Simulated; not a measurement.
# One shape, several levels: doublet [AlHCl2]+

We compute a comparison of 3 runs (UB2PLYP/STO-3G, UB3LYP/STO-3G, UCAM-B3LYP/STO-3G) of doublet [AlHCl2]+. 

The calculation is run with an electronic-structure code.

59 further runs of the same task are left out: 4 that didn't finish, 55 set aside as unsound or not needed.

## Step 1: The structure to begin with

The species is [AlHCl2]+ (4 atoms), meant as a doublet with charge +1. SMILES of the parent species: `[H][Al]([Cl])[Cl]`. The shape comes from GFN2-xTB, which is rough for such elements, and wasn't checked as a minimum. That shape belongs to the parent species and isn't relaxed for this state.

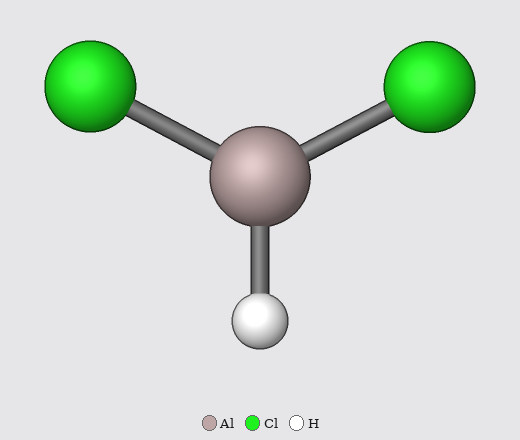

The structure, seen from a chosen angle (aluminium light grey, chlorine green, hydrogen white).

## Step 2: The energy at UB2PLYP/STO-3G (run 1)

Contents of job.yaml:

```yaml
crystal:
  periodic: [false, false, false]
  atoms:
    - {symbol: Al, position_ang: [-0.047750, -0.080660, -0.000420]}
    - {symbol: Cl, position_ang: [1.971850, -0.182600, 0.014280]}
    - {symbol: Cl, position_ang: [-1.095680, 1.649890, -0.015830]}
    - {symbol: H, position_ang: [-0.828410, -1.386630, 0.001980]}
basis:
  gaussian: {orbitals: STO-3G}
total_charge: 1
magnetization: {spin_polarized: true, initial_magnetization: 1}
hamiltonian: {xc: {name: B2PLYP}}
correlation: {frozen_orbitals: {Al: 5, Cl: 5, H: 0}}
accuracy: high
```

Launch:

```console
$ dft run job.yaml --threads 1 --pin off --max-ram 2610MiB --events-out events.jsonl --progress --plain --runs-dir runs
```

Standard output:

```text
Warning: RAYON_NUM_THREADS=1 ignored (pool sized by the plan → 1); use --threads N
Functional definition: B2PLYP
  name "B2PLYP"
  parameter a = 0.53
  parameter c = 0.27
  exchange = (1 - a)*b88_x + a*exact_x
  correlation = (1 - c)*lyp_c + c*(mp2_os + mp2_ss)
504 factors; integrals over basis functions are off by at most 2.2e-8 eV
mean field evaluation 1: about -31282.1653 eV, gradient 2.1e1 eV
mean field evaluation 2: about -31282.1664 eV, gradient 2.1e1 eV
mean field evaluation 4: about -31287.7954 eV, gradient 2.1e0 eV
mean field evaluation 8: about -31287.8742 eV, gradient 2.2e-1 eV
mean field evaluation 16: about -31287.8763 eV, gradient 6.7e-5 eV
mean field evaluation 32: about -31287.6063 eV, gradient 2.2e0 eV
mean field evaluation 64: about -31287.5553 eV, gradient 3.7e-2 eV
mean field -31287.87633323 eV, -1149.8082475620 hartree, gradient 5.0e-8 eV, S^2 0.764157; 8 other end points of the search recorded, 0 dependent functions left out
15 core orbitals not correlated: weight in the atoms' cores, before any rotation towards them, 0.999 or more for the frozen orbitals, at most 0.000 for the correlated occupied ones
reference -31287.87635155 eV, -1149.8082482352 hartree; 9, 8 occupied and 4, 5 virtual orbitals, 504 factors
second order -1.83520382 eV of doubles, -0.00000000 eV of singles
Total energy: -31288.37185658 eV, -1149.8264577093 hartree
```

Run time: 6 s. Hardware: 1 thread of Arm Neoverse V1, shared host; peak memory 0.17 GiB.

## Step 3: The energy at UB3LYP/STO-3G (run 2)

Contents of in.yaml:

```yaml
crystal:
  periodic: [false, false, false]
  atoms:
    - {symbol: Al, position_ang: [-0.047750, -0.080660, -0.000420]}
    - {symbol: Cl, position_ang: [1.971850, -0.182600, 0.014280]}
    - {symbol: Cl, position_ang: [-1.095680, 1.649890, -0.015830]}
    - {symbol: H, position_ang: [-0.828410, -1.386630, 0.001980]}
basis:
  gaussian:
    orbitals: STO-3G
total_charge: 1
magnetization:
  spin_polarized: true
  initial_magnetization: 1
hamiltonian:
  xc: {name: B3LYP}
accuracy: high
```

Launch:

```console
$ dft run in.yaml --threads 1 --pin off --max-ram 2610MiB --events-out events.jsonl --progress --plain --runs-dir runs
```

Standard output:

```text
Warning: RAYON_NUM_THREADS=1 ignored (pool sized by the plan → 1); use --threads N
Functional definition: B3LYP
  name "B3LYP"
  parameter a0 = 0.2
  parameter ax = 0.72
  parameter ac = 0.81
  exchange = (1 - a0 - ax)*slater_x + ax*b88_x + a0*exact_x
  correlation = (1 - ac)*vwn_rpa_c + ac*lyp_c
504 factors; integrals over basis functions are off by at most 2.2e-8 eV
mean field evaluation 1: about -31293.5052 eV, gradient 2.3e1 eV
mean field evaluation 2: about -31282.8641 eV, gradient 4.7e1 eV
mean field evaluation 4: about -31297.7997 eV, gradient 1.3e1 eV
mean field evaluation 8: about -31300.6356 eV, gradient 1.3e0 eV
mean field evaluation 16: about -31300.6406 eV, gradient 5.7e-4 eV
mean field evaluation 32: about -31300.3946 eV, gradient 2.0e0 eV
mean field -31300.64061429 eV, -1150.2773262390 hartree, gradient 8.4e-8 eV, S^2 0.754910; 6 other end points of the search recorded, 0 dependent functions left out
reference -31300.64064276 eV, -1150.2773272853 hartree; 24, 23 occupied and 4, 5 virtual orbitals, 504 factors
Total energy: -31300.64064276 eV, -1150.2773272853 hartree
```

Wall time 6 s (1 thread of Arm Neoverse V1, shared host); peak memory 0.16 GiB.

## Step 4: A single-point energy at UCAM-B3LYP/STO-3G (run 3)

Contents of input.yaml:

```yaml
crystal:
  periodic: [false, false, false]
  atoms:
    - symbol: Al
      position_ang: [-0.047750, -0.080660, -0.000420]
    - symbol: Cl
      position_ang: [1.971850, -0.182600, 0.014280]
    - symbol: Cl
      position_ang: [-1.095680, 1.649890, -0.015830]
    - symbol: H
      position_ang: [-0.828410, -1.386630, 0.001980]
basis:
  gaussian:
    orbitals: STO-3G
total_charge: 1
magnetization:
  spin_polarized: true
  initial_magnetization: 1
hamiltonian:
  xc: {name: CAM-B3LYP}
accuracy: high
```

Launch:

```console
$ dft run input.yaml --threads 1 --pin off --max-ram 2610MiB --events-out events.jsonl --progress --plain --runs-dir runs
```

Standard output (excerpt; [...] marks lines left out):

```text
Warning: RAYON_NUM_THREADS=1 ignored (pool sized by the plan → 1); use --threads N
Functional definition: CAM-B3LYP
  name "CAM-B3LYP"
[...]
504 factors; integrals over basis functions are off by at most 2.2e-8 eV
180 factors; integrals over basis functions are off by at most 1.4e-9 eV
[...]
mean field -31299.23693169 eV, -1150.2257418549 hartree, gradient 6.1e-8 eV, S^2 0.758653; 4 other end points of the search recorded, 0 dependent functions left out
reference -31299.23694554 eV, -1150.2257423636 hartree; 24, 23 occupied and 4, 5 virtual orbitals, 504 factors
Total energy: -31299.23694554 eV, -1150.2257423636 hartree
```

It took 4.2 s on 1 thread of Arm Neoverse V1, shared host; peak memory 0.16 GiB.

## Step 5: All runs side by side

```
run              level  frozen core orbitals   energy (Eh)   ⟨S²⟩  wall time
  1     UB2PLYP/STO-3G                    15  -1149.826458  0.764        6 s
  2      UB3LYP/STO-3G                     –  -1150.277327  0.755        6 s
  3  UCAM-B3LYP/STO-3G                     –  -1150.225742  0.759      4.2 s
```

## Step 6: Results

| quantity | value |
| --- | --- |
| run 3: total energy | -1150.22574 Eh |
| run 3: ⟨S²⟩ | 0.759 |

**Reading.** Totals of different functionals can't be ranked against each other. In runs 1, 2, 3 the basis is minimal, so the values are rough. All runs together took 16 s, the longest 6 s.
